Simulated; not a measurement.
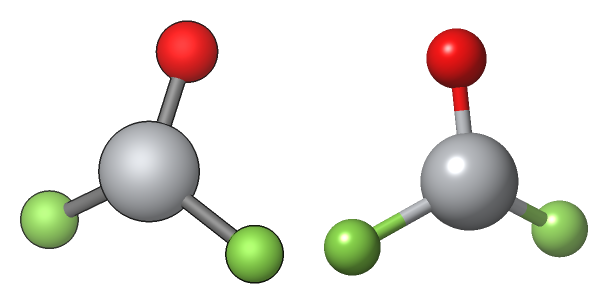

The same structure drawn twice, from different directions. Colours: oxygen red, titanium light grey, fluorine green.

Charge 0, singlet. The geometry was computed by an optimisation with PBE-D4/def2-SVP. No frequency run is at hand to confirm it as a minimum.

Identify the structure.

The molecule is TiOF2.

Timing: the run behind this (4 atoms in its input) needed 46 s on 2 threads of Arm Neoverse V1. The host was shared, and the program was a development build.
